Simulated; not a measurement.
**CLiSSn (SMILES [Li][C]1=[Sn]=[S+]1) (charge +1): density, localisation and related maps**

```yaml
atoms:
  - { symbol: C, position_ang: [0.1143, 0.2633, -0.4458] }
  - { symbol: Li, position_ang: [0.2010, 2.2098, -0.9562] }
  - { symbol: S, position_ang: [0.8963, -0.7286, 0.6121] }
  - { symbol: Sn, position_ang: [-0.8807, -1.7605, -0.7889] }
```

Geometry: B3LYP-D4/def2-TZVP; core potentials replace the inner electrons of Sn.

Method: isolated molecule in a Gaussian basis; Kohn-Sham density functional theory, functional PBE0.

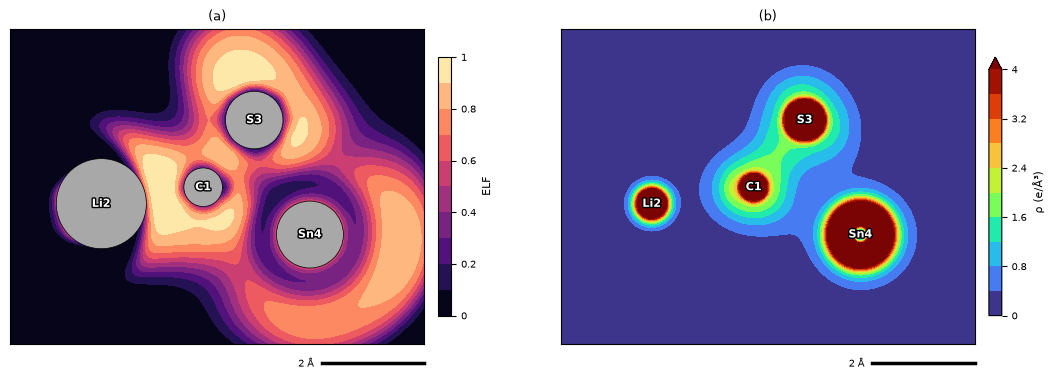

Figure 1. (a) ELF; (b) electron density on the molecular plane. Grey discs cover the atomic cores in the ELF map.

What do the fields say about this system?

Answer. The plane passes through C, Li, S and Sn nuclei. C–S (1.65 Å): the density is about 1.6 e/Å³ at the midpoint; the ELF peaks at about 0.90 between the atoms: localised, covalent bonding. C–Li (2.01 Å): ρ at the midpoint is about 0.46 e/Å³; the ELF peaks at about 1 in the valence shell of C, 0.8 Å from its nucleus, and is about 0.95 at the midpoint. C–Sn (2.28 Å): ρ at the midpoint is about 0.53 e/Å³; the ELF peaks at about 0.85 in the valence shell of C, 0.7 Å from its nucleus, and drops to about 0.20 between the two atoms. Sn–S (2.49 Å): ρ at the midpoint is about 0.46 e/Å³; the ELF peaks at about 0.70 in the valence shell of S, 0.9 Å from its nucleus, and drops to about 0.15 between the two atoms. The ELF also peaks beside S3, away from the bonds: lone-pair regions.

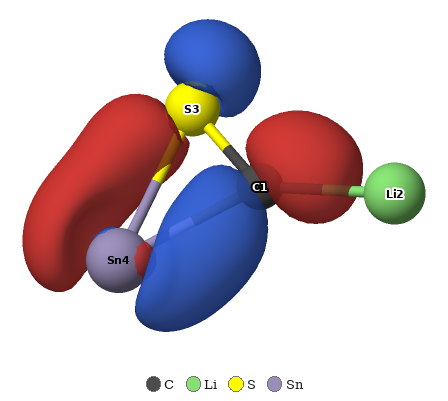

Figure 2. One frontier orbital at ±0.15 Å⁻³ᐟ² (blue and red are the two phases), seen at a tilt.

Which orbital is it: HOMO or LUMO?

Answer. The HOMO, at −10.13 eV. By Hirshfeld shares it lies mainly on Sn4 (about 35 %), C1 (about 35 %) and S3 (about 25 %); it is symmetric in the molecular plane (an in-plane orbital: σ, lone-pair or in-plane π type).

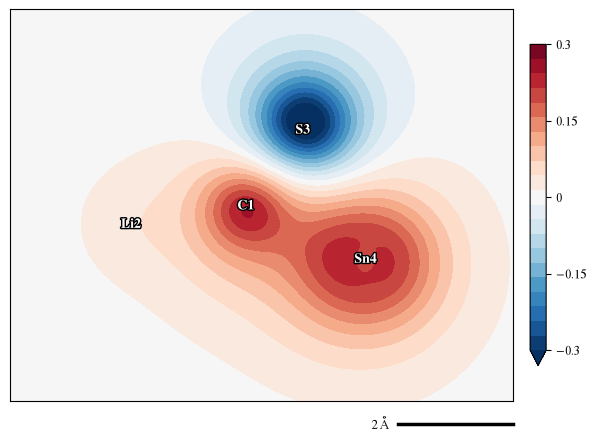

Figure 3. One frontier orbital on a plane 0.8 Å above the molecular plane (values in Å⁻³ᐟ²; the overall sign is arbitrary).

Which orbital is it: HOMO or LUMO?

Answer. The LUMO, at −7.11 eV. It lies mainly on Sn4 (about 50 %), S3 (about 30 %) and C1 (about 20 %); it changes sign across the molecular plane (π type); π-bonding across C1–Sn4; π-antibonding (a node) across C1–S3 and S3–Sn4.

The run behind this (4 atoms in its input) took 4.2 s of wall time on 2 threads of Arm Neoverse V2. Command: `dft run input.yaml --threads 2 --pin off --max-ram 4350MiB --events-out events.jsonl --progress --plain --runs-dir runs`. The host was shared, so the time is rough. The program was a development build.
